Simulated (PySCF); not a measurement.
KI (KI)

The calculation's input:

```
{"job": {"kind": "hnmr", "xc": "PBE0", "basis": {"default": "pcJ-2", "I": "dyall-v3z", "K": "dyall-v3z"}, "rel": "so"}, "charge": 0, "multiplicity": 1}
K      1.546168    -0.034308     0.004644
I     -1.528678     0.005488    -0.016764
```

Run with:

```sh
OMP_NUM_THREADS=1 python heavy_run.py task.json out
```

Geometry: PBE0-D3(BJ)/def2-SVP.

Method: PBE0/pcJ-2 I:dyall-v3z K:dyall-v3z, SCF density, gas phase, X2C (PySCF).

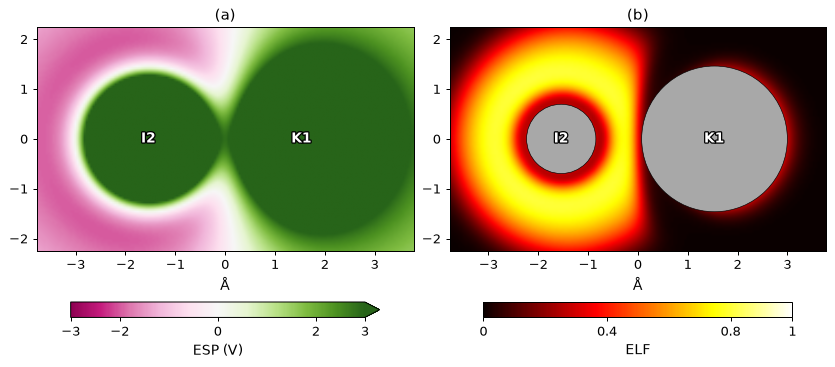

Figure 1. (a) electrostatic potential; (b) electron localisation function on a plane that holds the molecular axis. Grey discs cover the atomic cores in the ELF map.

Q: Read the bonding off the picture.

A: The plane passes through K and I nuclei.
K–I (3.08 Å): the ELF peaks at about 0.75 in the valence shell of I, 1.3 Å from its nucleus, and is about 0.40 at the midpoint; an ionic contact with no shared pair.
Outside the dense part of the molecule the potential is most negative (−2.0 V) near I2.

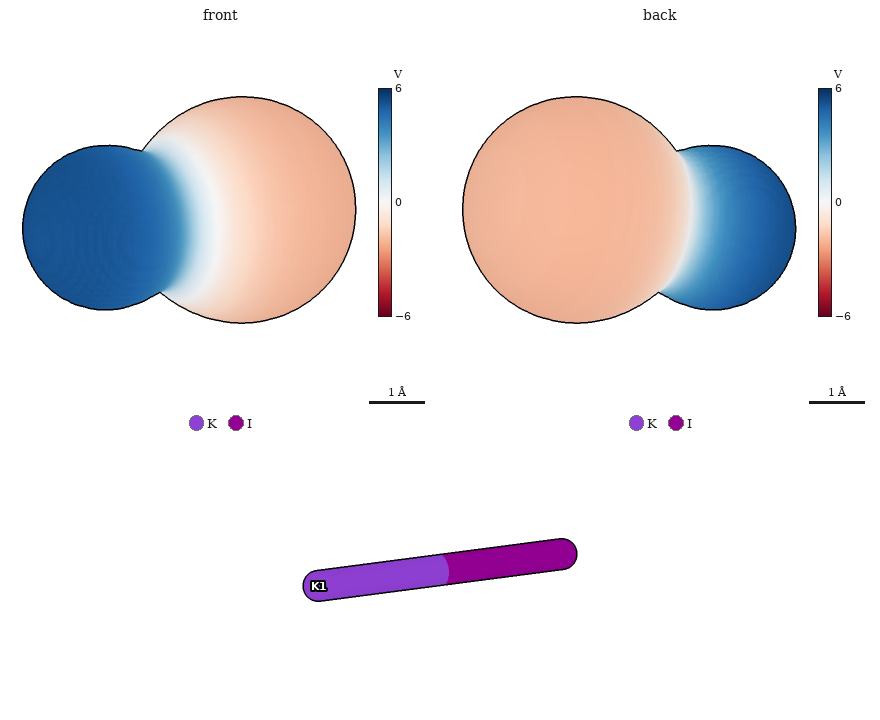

Figure 2. The molecular electrostatic potential painted on the density surface at 0.004 e/bohr³, seen from the front and from behind; red is negative and blue positive. The bare structure is drawn below in the same view.

Q: Which sites attract a positive test charge, and which a negative one?

A: A positive charge is drawn to the negative regions and a negative charge to the positive ones. The most negative region (about −2.0 V) lies over I2, the most positive (about +5.2 V) over K1.

Timing: the PySCF run behind this (2 atoms in its input) took 2.2 min (wall time) on one thread of Arm Neoverse V2, with a peak memory of 1.2 GiB. The host was shared, so the time is rough.
